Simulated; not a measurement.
**LuSb: one candidate of a structure search**

The task: take a trial cell of LuSb to zero force and stress.

Computed with an electronic-structure code (DFT PBE, scalar-relativistic, plane waves, PAW, unless a step's input says otherwise).

1 further run of the same task is left out (it didn't finish).

## 1. Starting point

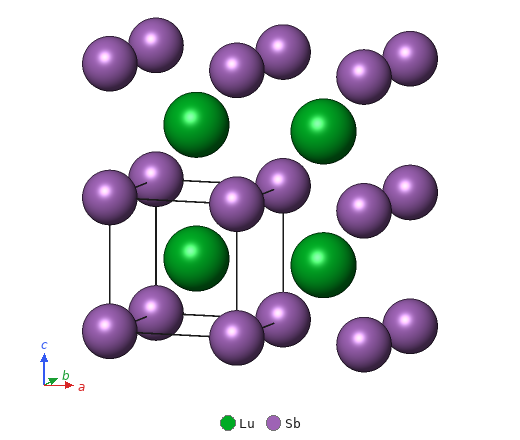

Start, viewed slightly off an axis; lutetium green, antimony purple. 2×1×2 cells are drawn. Atoms on the faces are drawn again on the opposite ones.

As a file:

```cif
data_structure
_symmetry_space_group_name_H-M 'P 1'
_symmetry_Int_Tables_number 1
_cell_length_a 3.7308
_cell_length_b 3.7308
_cell_length_c 3.7308
_cell_angle_alpha 90.000
_cell_angle_beta 90.000
_cell_angle_gamma 90.000
_cell_volume 51.93
loop_
_atom_site_label
_atom_site_type_symbol
_atom_site_fract_x
_atom_site_fract_y
_atom_site_fract_z
_atom_site_occupancy
Lu1 Lu 0.50000 0.50000 0.50000 1
Sb1 Sb 0.00000 0.00000 0.00000 1
```

A structure generator made this guess: random cell by space group and Wyckoff sites (Pm-3m, No. 221). Its size is a rough estimate.

## 2. Probe: one point on a coarse mesh

Input file input.yaml:

```yaml
crystal:
  lattice:
    - [3.73079441, 0.0, 0.0]
    - [0.0, 3.73079441, 0.0]
    - [0.0, 0.0, 3.73079441]
  atoms:
    - { symbol: Lu, position: [0.5, 0.5, 0.5] }
    - { symbol: Sb, position: [0.0, 0.0, 0.0] }
basis:
  ecutwfc: 420
kpoints:
  mp_grid: { grid: [6, 6, 6] }
hamiltonian:
  xc: pbe
scf:
  occupations: { method: gaussian, width: 0.1 }
  lower_state_search: "off"
output:
  forces: true
  stress: true
  eigenvalues: true
```

Run with:

```console
$ dft run input.yaml --threads 1 --pin off --max-ram 2048MiB --backend cpu --events-out ev --progress --plain --runs-dir out
```

Log, shortened:

```text
Warning: RAYON_NUM_THREADS=1 ignored (pool sized by the plan → 1); use --threads N
[...]
Pseudopotentials: kind: paw
Pseudopotential: Lu, paw, valence charge 25, recommended cutoff 420 eV (normal), Lu.paw
Pseudopotential: Sb, paw, valence charge 15, recommended cutoff 420 eV (normal), Sb.paw
Functional definition: PBE
[...]
Crystal: 2 atoms, lattice volume = 51.928 Å³
Basis set: ecut = 420 eV, 1021 PW (Γ), exchange–correlation on 50×50×50 points (8 copies of the dense FFT grid, shifted against one another)
Bands: 24, of which v1, the nominal top of the filled ones, is band 20 counted from 1 (19 counted from 0)
Symmetry: 48 space group operations
Space group: Pm-3m (ITA 221), of the structure as read, at distance tolerance 3.7e-5 Å
k-points: 20 of 216
[...]
SCF iter   1: F=—  HF=-21218.195906 eV  |F-HF|=—  |Δ(HF+E_count)|=         —  Δρ=4.85e-3  dr2=2.35e-2  ethr=1.77e-3  ⟨swp⟩=5.4  Hψ=2230  notcnv=0
[...]
SCF iter  10: F=-21218.187868 eV  HF=-21218.187868 eV  |F-HF|=1.84e-9  |Δ(HF+E_count)|=   4.92e-8  Δρ=9.90e-7  dr2=2.46e-10  ethr=1.00e-11  ⟨swp⟩=5.3  Hψ=2014  notcnv=0
[...]
SCF converged after 10 iterations
Free energy (F): -21218.187868 eV
[...]
E sigma→0 (E₀):  -21218.181480 eV
Entropy (-TS):   -0.012776 eV (-6.388 meV/atom)
Fermi energy:    14.029944 eV
[...]
--- Forces (eV/Å), atoms counted from 1 ---
  atom   1  Lu     0.00000000     0.00000000     0.00000000
  atom   2  Sb    -0.00000000    -0.00000000    -0.00000000
[...]
--- Stress (GPa, compression-positive) ---
        0.509355       0.000000       0.000000
        0.000000       0.509355       0.000000
        0.000000       0.000000       0.509355
  P = ⅓ Tr σ = 0.5094 GPa (5.094 kbar)
--- Band table (eV; the first three rows and the last of 20) ---
  k-point 0: bands = ["-42.7168", "-14.4246", "-14.4246", "-14.4155", "-14.4155", "-14.4155", "-13.3412", "-13.3412", "-13.3412", "2.9302", "8.5249", "8.5249", "8.5249", "8.5304", "8.5304", "8.5304", "8.5487", "13.4832", "13.4832", "14.3870", "14.3870", "14.3870", "16.5371", "17.6676"]
[...]
```

It took 3 s on 1 thread of Arm Neoverse V1, shared host; peak memory 0.31 GiB.

Read-out: pressure 0.5 GPa, largest force 0.00 eV/Å, gap on this mesh none (metal). A cheap, loose relaxation comes first.

## 3. A loose first relaxation

input.yaml: that of step 2 with these lines changed.

```diff
@@ -21 +21,6 @@
   eigenvalues: true
+relax:
+  adjacent_minimum: "off"
+  f_tol: 0.04
+  max_steps: 70
+  cell: { stress_tol: 0.4 }
```

Run with:

```console
$ dft run input.yaml --threads 1 --pin off --max-ram 2048MiB --backend cpu --events-out ev --progress --plain --runs-dir out
```

Log, shortened:

```text
Warning: RAYON_NUM_THREADS=1 ignored (pool sized by the plan → 1); use --threads N
[...]
Pseudopotentials: kind: paw
Pseudopotential: Lu, paw, valence charge 25, recommended cutoff 420 eV (normal), Lu.paw
Pseudopotential: Sb, paw, valence charge 15, recommended cutoff 420 eV (normal), Sb.paw
Functional definition: PBE
[...]
Crystal: 2 atoms, lattice volume = 51.928 Å³
Basis set: ecut = 420 eV, 1021 PW (Γ), exchange–correlation on 50×50×50 points (8 copies of the dense FFT grid, shifted against one another)
Bands: 24, of which v1, the nominal top of the filled ones, is band 20 counted from 1 (19 counted from 0)
Symmetry: 48 space group operations
Space group: Pm-3m (ITA 221), of the structure as read, at distance tolerance 3.7e-5 Å
k-points: 20 of 216
[...]
SCF iter   1: F=—  HF=-21218.195906 eV  |F-HF|=—  |Δ(HF+E_count)|=         —  Δρ=4.85e-3  dr2=2.35e-2  ethr=1.77e-3  ⟨swp⟩=5.4  Hψ=2226  notcnv=0
[...]
Fermi energy:    13.835625 eV
[...]
--- Forces (eV/Å), atoms counted from 1 ---
  atom   1  Lu    -0.00000000     0.00000000    -0.00000000
  atom   2  Sb    -0.00000000     0.00000000    -0.00000000
[...]
--- Stress (GPa, compression-positive) ---
       -0.253300       0.000000       0.000000
        0.000000      -0.253300       0.000000
        0.000000       0.000000      -0.253300
  P = ⅓ Tr σ = -0.2533 GPa (-2.533 kbar)
--- Band table (eV; the first three rows and the last of 20) ---
[... band rows left out ...]
[...]
--- Relaxed structure (2 steps of the walk, 2 accepted, 1 SCFs on fresh bases) ---
  F+E_penalty+E_count = -21218.18835367 eV   max|allowed force component| = 7.626e-30 eV/Å   (the final SCF, on the basis selected at the relaxed cell)
  cell:  # Å, volume = 52.5438 Å³
    - [3.7454772141818915, 6.419766481290786e-35, 0.0]
    - [6.419766481290786e-35, 3.7454772141818915, 0.0]
    - [0.0, 0.0, 3.7454772141818915]
  atoms:
    - { symbol: Lu, position: [0.5, 0.5, 0.5] }
    - { symbol: Sb, position: [2.1509381701934849e-35, -1.0754690850967424e-35, -2.150938170193485e-36] }
```

It took 8.7 s on 1 thread of Arm Neoverse V1, shared host; peak memory 0.33 GiB.

Relaxation path:

| step | E - E(step 1) (eV/cell) | largest force component (eV/Å) | pressure (GPa) | volume (Å³) |
| --- | --- | --- | --- | --- |
| 1 | 0.0000 | 0.0000 | 0.51 | 51.93 |
| 2 | -0.0003 | 0.0000 | -0.25 | 52.54 |
| 3 | -0.0005 | 0.0000 | -0.25 | 52.54 |

Step 1 is the start. Step 3 repeats the geometry before it on a plane-wave basis chosen anew for that cell, so its energy need not be comparable with the rows above.

|  | before | after | change |
| --- | --- | --- | --- |
| a (Å) | 3.731 | 3.745 | +0.4 % |
| b (Å) | 3.731 | 3.745 | +0.4 % |
| c (Å) | 3.731 | 3.745 | +0.4 % |
| volume (Å³/atom) | 25.96 | 26.27 | +1.2 % |
| shortest distance (Å) | 3.231 | 3.244 | +0.4 % |
| space group (0.01 Å) | Pm-3m | Pm-3m | same |

Forces and stress were held to the start's 48 operations: a distortion of lower symmetry was not tested.

## 4. Relaxation on the finer mesh

The end of the coarse run is made exact in the group found at a tolerance of 0.06 Å and reduced to its primitive cell.

Input file input.yaml:

```yaml
crystal:
  lattice:
    - [3.7454772142, 0.0, 0.0]
    - [0.0, 3.7454772142, 0.0]
    - [0.0, 0.0, 3.7454772142]
  atoms:
    - { symbol: Lu, position: [0.5, 0.5, 0.5] }
    - { symbol: Sb, position: [0.0, 0.0, 0.0] }
basis:
  ecutwfc: 420
kpoints:
  mp_grid: { grid: [14, 14, 14] }
hamiltonian:
  xc: pbe
scf:
  occupations: { method: gaussian, width: 0.1 }
output:
  forces: true
  stress: true
  eigenvalues: true
relax:
  adjacent_minimum: "off"
  f_tol: 0.01
  max_steps: 80
  cell: { stress_tol: 0.05 }
```

Run with:

```console
$ dft run input.yaml --threads 1 --pin off --max-ram 2048MiB --backend cpu --events-out ev --progress --plain --runs-dir out
```

Log, shortened:

```text
Warning: RAYON_NUM_THREADS=1 ignored (pool sized by the plan → 1); use --threads N
[...]
Pseudopotentials: kind: paw
Pseudopotential: Lu, paw, valence charge 25, recommended cutoff 420 eV (normal), Lu.paw
Pseudopotential: Sb, paw, valence charge 15, recommended cutoff 420 eV (normal), Sb.paw
Functional definition: PBE
[...]
Crystal: 2 atoms, lattice volume = 52.544 Å³
Basis set: ecut = 420 eV, 1021 PW (Γ), exchange–correlation on 54×54×54 points (8 copies of the dense FFT grid, shifted against one another)
Bands: 24, of which v1, the nominal top of the filled ones, is band 20 counted from 1 (19 counted from 0)
Symmetry: 48 space group operations
Space group: Pm-3m (ITA 221), of the structure as read, at distance tolerance 3.7e-5 Å
k-points: 120 of 2744
[...]
SCF iter   1: F=—  HF=-21218.228013 eV  |F-HF|=—  |Δ(HF+E_count)|=         —  Δρ=5.29e-3  dr2=2.78e-2  ethr=1.77e-3  ⟨swp⟩=5.3  Hψ=13358  notcnv=0
[...]
  atom   1  Lu    -0.00000000    -0.00000000     0.00000000
  atom   2  Sb    -0.00000000    -0.00000000     0.00000000
[...]
--- Stress (GPa, compression-positive) ---
       -0.001125      -0.000000       0.000000
       -0.000000      -0.001125      -0.000000
        0.000000      -0.000000      -0.001125
  P = ⅓ Tr σ = -0.0011 GPa (-0.011 kbar)
--- Band table (eV; the first three rows and the last of 120) ---
[... band rows left out ...]
[...]
--- Relaxed structure (3 steps of the walk, 3 accepted, 1 SCFs on fresh bases) ---
  F+E_penalty+E_count = -21218.21889882 eV   max|allowed force component| = 4.996e-29 eV/Å   (the final SCF, on the basis selected at the relaxed cell)
  cell:  # Å, volume = 52.3414 Å³
    - [3.740660957612489, 6.400958571677628e-35, 1.6049416203226965e-35]
    - [1.9240491534259202e-34, 3.740660957612489, 0.0]
    - [1.6049416203226965e-35, 0.0, 3.740660957612489]
  atoms:
    - { symbol: Lu, position: [0.49999999999999994, 0.49999999999999994, 0.49999999999999994] }
    - { symbol: Sb, position: [8.837838017980256e-36, 1.5534665430196163e-39, -2.922897037267373e-48] }
```

Wall time 57 s (1 thread of Arm Neoverse V1, shared host); peak memory 0.43 GiB.

Step by step:

```csv
step,E - E(step 1) (eV/cell),largest force component (eV/Å),pressure (GPa),volume (Å³)
1,0.0000,0.0000,-0.25,52.54
2,-0.0002,0.0000,0.13,52.24
3,-0.0002,0.0000,0.00,52.34
4,-0.0002,0.0000,0.00,52.34
```

Step 1 is the start. Step 4 repeats the geometry before it on a plane-wave basis chosen anew for that cell, so its energy need not be comparable with the rows above.

|  | before | after | change |
| --- | --- | --- | --- |
| a (Å) | 3.745 | 3.741 | -0.1 % |
| b (Å) | 3.745 | 3.741 | -0.1 % |
| c (Å) | 3.745 | 3.741 | -0.1 % |
| volume (Å³/atom) | 26.27 | 26.17 | -0.4 % |
| shortest distance (Å) | 3.244 | 3.240 | -0.1 % |
| space group (0.01 Å) | Pm-3m | Pm-3m | same |

Forces and stress were held to the start's 48 operations: a distortion of lower symmetry was not tested.

## 5. What came out

| quantity | value |
| --- | --- |
| symmetry at the end (tolerance 0.05 Å) | space group Pm-3m (No. 221) |
| conventional cell | a = 3.741 Å, b = 3.741 Å, c = 3.741 Å, α = 90.00°, β = 90.00°, γ = 90.00° |
| volume | 26.17 Å³/atom |
| energy over the elements | -0.65 eV/atom |
| gap on the mesh | none (metal) |

The space group Pm-3m (No. 221) is kept, and the volume per atom grows by 0.8 % from the first guess. It lies below the elements, which doesn't yet make it stable: competing phases were not computed in this session. No finished test with a distortion of lower symmetry is shown, so the end may be a saddle point. Spin-orbit coupling is left out for Lu, Sb.
